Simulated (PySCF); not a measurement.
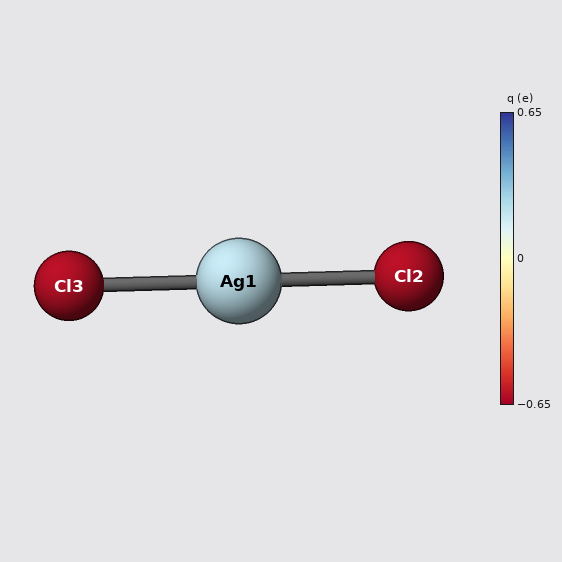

Atoms are coloured by their ESP-fitted charges. Charge −1, singlet. The geometry was computed by an optimisation with PBE0-D3(BJ)/def2-SVP. No frequency run is at hand to confirm it as a minimum. Level of theory: PBE0/pcSseg-1 (def2-TZVP on Ag), gas phase, core potentials on Ag (PySCF 2.14.0).

Give the ESP-fitted charges atom by atom.

```tsv
atom	value (e)
Ag1	0.20
Cl2	−0.60
Cl3	−0.60
```

The PBE0/pcSseg-1 Ag:def2-TZVP NMR shielding run behind this (3 atoms in its input) took 3.1 s of wall time on one thread (processor not recorded).
